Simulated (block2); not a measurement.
# NOF (nitrosyl fluoride): DMRG/STO-3G

Aim: the energy change on altering one bond length of NOF (nitrosyl fluoride) at DMRG/STO-3G, from 2 runs. 

The results are computed with block2 0.5.4.

2 further runs of the same task are left out: 1 that didn't finish, 1 set aside as unsound or not needed.

### Step 1. The structure to begin with

The species is NOF (3 atoms), meant as a singlet with charge 0. SMILES: `O=NF`. The shape is that of a GFN2-xTB optimisation.

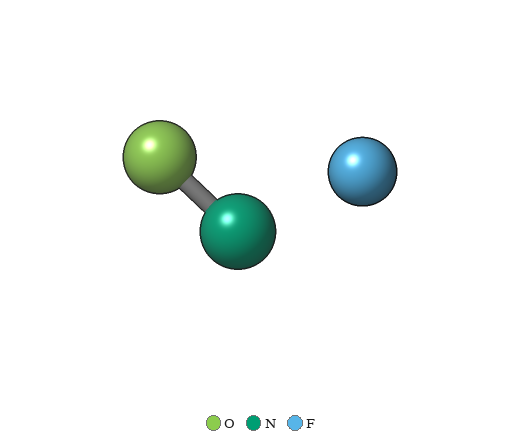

The structure, seen from a chosen angle (oxygen green, nitrogen teal, fluorine blue).

### Step 2. A single-point energy at DMRG/STO-3G

Input file block2_dmrg.py:

```python
import numpy as np
from pyscf import cc, dft, gto, mcscf, mp, scf
from pyblock2._pyscf.ao2mo import integrals as itg
from pyblock2.driver.core import DMRGDriver, SymmetryTypes

geom = """
O      1.66530225     0.45933573     0.96725632
N      0.27829997    -0.91016769     0.05497213
F     -1.94362111     0.45085086    -1.02224735
"""
mol = gto.M(
    atom=geom,
    basis="sto-3g",
    unit="bohr",
    verbose=3,
    max_memory=2000,
)
print("basis functions = %d" % (mol.nao))
mf = scf.RHF(mol)
mf.conv_tol = 1e-10
mf.max_cycle = 200
mf.kernel()
if not mf.converged:
    mf = mf.newton().run(mf.mo_coeff, mf.mo_occ)
print(f"reference energy = {mf.e_tot:.10f}")
ref = mf
pt = mp.MP2(ref, frozen=3).run()
mycc = cc.CCSD(ref, frozen=3)
mycc.max_cycle = 150
mycc.kernel()
print(f"E(MP2) = {pt.e_tot:.10f}")
if mycc.converged:
    print(f"CCSD total energy = {mycc.e_tot:.10f}")
    print(f"E(CCSD(T)) = {mycc.e_tot + mycc.ccsd_t():.10f}")
    print(f"T1 diagnostic = {mycc.get_t1_diagnostic():.4f}")
ks = dft.RKS(mol, xc="camb3lyp").set(conv_tol=1e-9, verbose=3).run()
if ks.converged:
    print("E(CAM-B3LYP) = %.8f" % (ks.e_tot))
ks = dft.RKS(mol, xc="m062x").set(conv_tol=1e-9, verbose=3).run()
if ks.converged:
    print(f"E(M06-2X) = {ks.e_tot:.8f}")
ks = dft.RKS(mol, xc="pbe").set(conv_tol=1e-9, verbose=3).run()
if ks.converged:
    print("E(PBE) = %.8f" % (ks.e_tot))
ks = dft.RKS(mol, xc="hse06").set(conv_tol=1e-9, verbose=3).run()
if ks.converged:
    print("E(HSE06) = %.8f" % (ks.e_tot))
occ_no, mo = mcscf.addons.make_natural_orbitals(mp.MP2(mf, frozen=3).run())
mf.mo_coeff = mo
ncas, n_elec, spin, ecore, h1e, g2e, orb_sym = itg.get_rhf_integrals(mf, ncore=3, ncas=12, pg_symm=False, g2e_symm=1)
driver = DMRGDriver(scratch="./tmp", symm_type=SymmetryTypes.SU2, stack_mem=1500 << 20, n_threads=1)
idx = driver.orbital_reordering(h1e, g2e, method="fiedler")
print("orbital order:", idx.tolist())
h1e = h1e[np.ix_(idx, idx)]
g2e = g2e[np.ix_(idx, idx, idx, idx)]
orb_sym = np.array(orb_sym)[idx]
driver.initialize_system(n_sites=ncas, n_elec=n_elec, spin=spin, orb_sym=orb_sym)
mpo = driver.get_qc_mpo(h1e=h1e, g2e=g2e, ecore=ecore, iprint=0)
occs = np.array([1.7] * 9 + [0.3] * 3)[idx]
ket = driver.get_random_mps(tag="GS", bond_dim=12, nroots=1, occs=occs)
bond_dims = [12] * 4 + [25] * 2 + [50] * 2 + [100] * 4
noises = [0.001] * 4 + [0.0001] * 2 + [0.0001] * 2 + [1e-05] * 4 + [0]
thrds = [1e-08] * 12
e = driver.dmrg(mpo, ket, n_sweeps=18, tol=1e-07, bond_dims=bond_dims, noises=noises, thrds=thrds, iprint=1)
ms, dws, es = driver.get_dmrg_results()
print("DW = %.3e" % (dws[-1]))
print("final energy = %.10f" % (e))
dm1 = driver.get_1pdm(ket)
print("NOONs =", np.round(np.linalg.eigvalsh(dm1)[::-1], 5).tolist())
c_act = mf.mo_coeff[:, 3:15][:, idx]
dm_ao = c_act @ dm1 @ c_act.T + 2 * mf.mo_coeff[:, :3] @ mf.mo_coeff[:, :3].T
print("dipole moment (debye) =", np.round(scf.hf.dip_moment(mol, dm_ao, verbose=0), 4).tolist())
print("largest bipartite entropy = %.4f" % (max(driver.get_bipartite_entanglement(ket))))
ci = mcscf.CASCI(mf, 12, (9, 9))
ci.fix_spin_(ss=0)
ci.fcisolver.conv_tol = 1e-10
ci.fcisolver.max_cycle = 200
ci.kernel()
print("FCI energy = %.10f" % (ci.e_tot))
```

The run is started by

```sh
$ python block2_dmrg.py
```

The log of the run:

```text
basis functions = 15
converged SCF energy = -225.502021992171
reference energy = -225.5020219922
E(RMP2) = -225.65114750893  E_corr = -0.149125516759656
E(SCS-RMP2) = -225.655488917961  E_corr = -0.153466925790244
E(CCSD) = -225.6781057840818  E_corr = -0.1760837919113098
E(MP2) = -225.6511475089
CCSD total energy = -225.6781057841
CCSD(T) correction = -0.00759757768720158
E(CCSD(T)) = -225.6857033618
T1 diagnostic = 0.0211
converged SCF energy = -226.393251466369
E(CAM-B3LYP) = -226.39325147
converged SCF energy = -226.487996812383
E(M06-2X) = -226.48799681
converged SCF energy = -226.289158058303
E(PBE) = -226.28915806
converged SCF energy = -226.316340735134
E(HSE06) = -226.31634074
E(RMP2) = -225.65114750893  E_corr = -0.149125516759656
E(SCS-RMP2) = -225.655488917961  E_corr = -0.153466925790244
orbital order: [6, 11, 8, 9, 2, 3, 5, 10, 7, 0, 4, 1]

Sweep =    0 | Direction =  forward | Bond dimension =   12 | Noise =  1.00e-03 | Dav threshold =  1.00e-08
Time elapsed =      0.394 | E =    -225.6687998461 | DW = 1.20881e-04

Sweep =    1 | Direction = backward | Bond dimension =   12 | Noise =  1.00e-03 | Dav threshold =  1.00e-08
Time elapsed =      1.106 | E =    -225.6814974401 | DE = -1.27e-02 | DW = 5.53968e-04

Sweep =    2 | Direction =  forward | Bond dimension =   12 | Noise =  1.00e-03 | Dav threshold =  1.00e-08
Time elapsed =      1.651 | E =    -225.6827548403 | DE = -1.26e-03 | DW = 4.38331e-04

Sweep =    3 | Direction = backward | Bond dimension =   12 | Noise =  1.00e-03 | Dav threshold =  1.00e-08
Time elapsed =      2.174 | E =    -225.6831630916 | DE = -4.08e-04 | DW = 6.14316e-04

Sweep =    4 | Direction =  forward | Bond dimension =   25 | Noise =  1.00e-04 | Dav threshold =  1.00e-08
Time elapsed =      2.789 | E =    -225.6862783739 | DE = -3.12e-03 | DW = 1.05622e-05

Sweep =    5 | Direction = backward | Bond dimension =   25 | Noise =  1.00e-04 | Dav threshold =  1.00e-08
Time elapsed =      3.498 | E =    -225.6879315506 | DE = -1.65e-03 | DW = 4.99637e-05

Sweep =    6 | Direction =  forward | Bond dimension =   50 | Noise =  1.00e-04 | Dav threshold =  1.00e-08
Time elapsed =      4.631 | E =    -225.6892269327 | DE = -1.30e-03 | DW = 2.59556e-06

Sweep =    7 | Direction = backward | Bond dimension =   50 | Noise =  1.00e-04 | Dav threshold =  1.00e-08
Time elapsed =      6.032 | E =    -225.6894430939 | DE = -2.16e-04 | DW = 8.15798e-06

Sweep =    8 | Direction =  forward | Bond dimension =  100 | Noise =  1.00e-05 | Dav threshold =  1.00e-08
Time elapsed =      8.008 | E =    -225.6895707212 | DE = -1.28e-04 | DW = 1.13308e-07

Sweep =    9 | Direction = backward | Bond dimension =  100 | Noise =  1.00e-05 | Dav threshold =  1.00e-08
Time elapsed =     10.493 | E =    -225.6895733639 | DE = -2.64e-06 | DW = 1.98698e-07

Sweep =   10 | Direction =  forward | Bond dimension =  100 | Noise =  1.00e-05 | Dav threshold =  1.00e-08
Time elapsed =     12.774 | E =    -225.6895735844 | DE = -2.21e-07 | DW = 2.09660e-07

Sweep =   11 | Direction = backward | Bond dimension =  100 | Noise =  1.00e-05 | Dav threshold =  1.00e-08
Time elapsed =     15.267 | E =    -225.6895735875 | DE = -3.06e-09 | DW = 1.98705e-07

Sweep =   12 | Direction =  forward | Bond dimension =  100 | Noise =  0.00e+00 | Dav threshold =  1.00e-08
Time elapsed =     17.859 | E =    -225.6895737151 | DE = -1.28e-07 | DW = 1.35532e-07

Sweep =   13 | Direction = backward | Bond dimension =  100 | Noise =  0.00e+00 | Dav threshold =  1.00e-08
Time elapsed =     20.135 | E =    -225.6895737439 | DE = -2.88e-08 | DW = 1.36279e-07

DW = 1.363e-07
final energy = -225.6895737439
NOONs = [1.99945, 1.99877, 1.99771, 1.99164, 1.97835, 1.97547, 1.97147, 1.91556, 1.89728, 0.12561, 0.12189, 0.02681]
dipole moment (debye) = [0.2083, 0.3162, 0.149]
largest bipartite entropy = 0.4178
CASCI E = -225.689574303641  E(CI) = -84.9010933906907  S^2 = 0.0000000
FCI energy = -225.6895743036
```

It took 35 s on 1 thread of Intel Xeon at 2.50GHz (Skylake/Cascade Lake), shared host; peak memory 0.32 GiB.

### Step 3. The distorted shape: a single-point energy at DMRG/STO-3G

Input file block2_dmrg.py:

```python
import numpy as np
from pyscf import cc, dft, gto, mp, scf
from pyblock2._pyscf.ao2mo import integrals as itg
from pyblock2.driver.core import DMRGDriver, SymmetryTypes
from scipy.stats import linregress

geom = """
O      3.44276730    -0.62943565     1.82899600
N      2.05576502    -1.99893907     0.91671181
F     -1.94362111     0.45085086    -1.02224735
"""
mol = gto.M(
    atom=geom,
    basis="sto-3g",
    unit="bohr",
    charge=0,
    verbose=3,
)
print("nao = %d" % (mol.nao))
mf = scf.UHF(mol)
mf.conv_tol = 1e-10
mf.max_cycle = 200
mf.kernel()
if not mf.converged:
    mf = mf.newton().run(mf.mo_coeff, mf.mo_occ)
for _ in range(5):
    mo, _, ok, _ = mf.stability(return_status=True)
    if ok:
        break
    mf.kernel(mf.make_rdm1(mo, mf.mo_occ))
print(f"reference energy = {mf.e_tot:.10f}")
print(f"<S^2> of the reference = {mf.spin_square()[0]:.4f}")
ref = mf
pt = mp.MP2(ref, frozen=3).run()
mycc = cc.CCSD(ref, frozen=3)
mycc.max_cycle = 150
mycc.kernel()
print(f"MP2 total energy = {pt.e_tot:.10f}")
if mycc.converged:
    print(f"CCSD total energy = {mycc.e_tot:.10f}")
    print(f"CCSD(T) total energy = {mycc.e_tot + mycc.ccsd_t():.10f}")
ks = dft.UKS(mol, xc="camb3lyp").set(conv_tol=1e-9, verbose=3).run(mf.make_rdm1())
if ks.converged:
    print(f"E(CAM-B3LYP) = {ks.e_tot:.8f}")
ks = dft.UKS(mol, xc="m062x").set(conv_tol=1e-9, verbose=3).run(mf.make_rdm1())
if ks.converged:
    print("E(M06-2X) = %.8f" % (ks.e_tot))
ks = dft.UKS(mol, xc="pbe").set(conv_tol=1e-9, verbose=3).run(mf.make_rdm1())
if ks.converged:
    print("E(PBE) = %.8f" % (ks.e_tot))
ks = dft.UKS(mol, xc="hse06").set(conv_tol=1e-9, verbose=3).run(mf.make_rdm1())
if ks.converged:
    print(f"E(HSE06) = {ks.e_tot:.8f}")
ncas, n_elec, spin, ecore, h1e, g2e, orb_sym = itg.get_uhf_integrals(mf, ncore=3, ncas=12, pg_symm=False, g2e_symm=8)
dmrg = DMRGDriver(scratch="./tmp", symm_type=SymmetryTypes.SZ, stack_mem=1500 << 20, n_threads=1)
dmrg.initialize_system(n_sites=ncas, n_elec=n_elec, spin=spin, orb_sym=orb_sym)
mpo = dmrg.get_qc_mpo(h1e=h1e, g2e=g2e, ecore=ecore, iprint=0)
psi = dmrg.get_random_mps(tag="GS", bond_dim=112, nroots=1)
bond_dims = [112] * 2 + [150] * 3
noises = [0.0001] * 2 + [1e-05] * 3 + [0]
thrds = [1e-08] * 5
e = dmrg.dmrg(mpo, psi, n_sweeps=11, tol=1e-06, bond_dims=bond_dims, noises=noises, thrds=thrds, iprint=1)
ms, dws, es = dmrg.get_dmrg_results()
print("max discarded weight = %.3e" % (dws[-1]))
print("E(final) = %.10f" % (e))
dm1 = dmrg.get_1pdm(psi)
print("natural occupations =", np.round(np.concatenate([np.linalg.eigvalsh(x)[::-1] for x in dm1]), 5).tolist())
print("single-orbital entropies =", np.round(dmrg.get_orbital_entropies(psi, orb_type=1), 4).tolist())
print("largest bipartite entropy = %.4f" % (max(dmrg.get_bipartite_entanglement(psi))))
psi = dmrg.adjust_mps(psi, dot=2)[0]
back = [90, 75, 60, 45]
dmrg.dmrg(mpo, psi, n_sweeps=4 * len(back), tol=0, bond_dims=[m for m in back for _ in range(4)], noises=[0] * (4 * len(back)), thrds=[1e-9] * (4 * len(back)), iprint=1)
ms, dws, es = dmrg.get_dmrg_results()
ms, dws, es = ms[3::4], dws[3::4], np.array(es)[3::4, 0]
fit = linregress(dws, es)
print("M values =", np.round(ms, 1).tolist())
print("discarded weights =", np.round(dws, 12).tolist())
print("energies at each M =", np.round(es, 9).tolist())
print(f"extrapolated energy = {fit.intercept:.8f}")
print("error estimate = %.3e" % (abs(fit.intercept - es.min()) / 5))
```

The run is started by

```sh
$ python block2_dmrg.py
```

The log of the run:

```text
nao = 15

WARN: HOMO 0.178053891078177 >= LUMO 0.179044407369707

converged SCF energy = -225.189328782687  <S^2> = 0.13991873  2S+1 = 1.2488695
<class 'pyscf.scf.uhf.UHF'> wavefunction has an internal instability
converged SCF energy = -225.512533073574  <S^2> = 1.1508205  2S+1 = 2.3671252
<class 'pyscf.scf.uhf.UHF'> wavefunction is stable in the internal stability analysis
reference energy = -225.5125330736
<S^2> of the reference = 1.1508
E(UMP2) = -225.609781952375  E_corr = -0.0972488788015755
E(SCS-UMP2) = -225.607276756511  E_corr = -0.0947436829368519
E(UCCSD) = -225.6359440732453  E_corr = -0.1234109996714049
MP2 total energy = -225.6097819524
CCSD total energy = -225.6359440732
UCCSD(T) correction = -0.00204674618934104
CCSD(T) total energy = -225.6379908194
converged SCF energy = -226.300231555858  <S^2> = 1.0002451  2S+1 = 2.2362872
E(CAM-B3LYP) = -226.30023156
converged SCF energy = -226.403342287612  <S^2> = 1.0012063  2S+1 = 2.2371467
E(M06-2X) = -226.40334229

WARN: HOMO -0.00873034625802128 >= LUMO -0.00864297884569939

WARN: HOMO 0.120028667782484 >= LUMO 0.120352905891811

WARN: HOMO 0.14650198489298 >= LUMO 0.147458030188755

SCF not converged.
SCF energy = -220.943421467097 after 50 cycles  <S^2> = 0.99962877  2S+1 = 2.2357359
converged SCF energy = -226.223368359591  <S^2> = 1.0000935  2S+1 = 2.2361516
[... 35 lines left out ...]
max discarded weight = 1.720e-06
E(final) = -225.6413302460
[... 28 lines left out ...]
Sweep =    8 | Direction = backward | Bond dimension =   60 | Noise =  0.00e+00 | Dav threshold =  1.00e-09
Time elapsed =     33.320 | E =    -225.6404090328 | DE = 3.89e-05 | DW = 5.57260e-04

Sweep =    9 | Direction =  forward | Bond dimension =   60 | Noise =  0.00e+00 | Dav threshold =  1.00e-09
Time elapsed =     35.540 | E =    -225.6394002007 | DE = 1.01e-03 | DW = 1.68417e-04

Sweep =   10 | Direction = backward | Bond dimension =   60 | Noise =  0.00e+00 | Dav threshold =  1.00e-09
Time elapsed =     38.001 | E =    -225.6394002200 | DE = -1.93e-08 | DW = 1.68953e-04

Sweep =   11 | Direction =  forward | Bond dimension =   60 | Noise =  0.00e+00 | Dav threshold =  1.00e-09
Time elapsed =     40.734 | E =    -225.6394213759 | DE = -2.12e-05 | DW = 1.47190e-04

Sweep =   12 | Direction = backward | Bond dimension =   45 | Noise =  0.00e+00 | Dav threshold =  1.00e-09
Time elapsed =     42.378 | E =    -225.6394185304 | DE = 2.85e-06 | DW = 9.51896e-04

Sweep =   13 | Direction =  forward | Bond dimension =   45 | Noise =  0.00e+00 | Dav threshold =  1.00e-09
Time elapsed =     43.898 | E =    -225.6379029676 | DE = 1.52e-03 | DW = 4.05885e-04

Sweep =   14 | Direction = backward | Bond dimension =   45 | Noise =  0.00e+00 | Dav threshold =  1.00e-09
Time elapsed =     45.922 | E =    -225.6383238978 | DE = -4.21e-04 | DW = 4.34069e-05

Sweep =   15 | Direction =  forward | Bond dimension =   45 | Noise =  0.00e+00 | Dav threshold =  1.00e-09
Time elapsed =     47.706 | E =    -225.6384672396 | DE = -1.43e-04 | DW = 4.17551e-05

M values = [90, 75, 60, 45]
discarded weights = [6.2102494e-05, 7.1328875e-05, 0.000147190194, 4.1755112e-05]
energies at each M = [-225.641063864, -225.640447964, -225.639421376, -225.63846724]
extrapolated energy = -225.63988586
error estimate = 2.356e-04
```

Run time: 2.7 min. Hardware: 1 thread of Intel Xeon at 2.50GHz (Skylake/Cascade Lake), shared host; peak memory 0.42 GiB.

### Step 4. What came out

At DMRG/STO-3G, 3 core orbitals frozen:

| quantity | value |
| --- | --- |
| run 1, DMRG/STO-3G: total energy | -225.68957 Eh |
| run 1, DMRG/STO-3G: dipole moment (of the density that the program reports) | 0.41 D |
| run 1, DMRG/STO-3G: T1 diagnostic of the CCSD step | 0.021 |
| distorted shape: total energy | -225.64133 Eh |
| energy change with the N2–F3 bond stretched from 1.492 to 2.686 Å | 1.313 eV |

**Reading.** With the N2–F3 bond stretched from 1.492 to 2.686 Å the energy rises by 1.31 eV (30 kcal/mol). The first shape isn't relaxed at this level, so the change isn't measured from a minimum. The minimal basis adds a large error of its own. The T1 diagnostic (run 1, DMRG/STO-3G) of 0.021 is above the customary mark for such species, so a single reference may not serve.
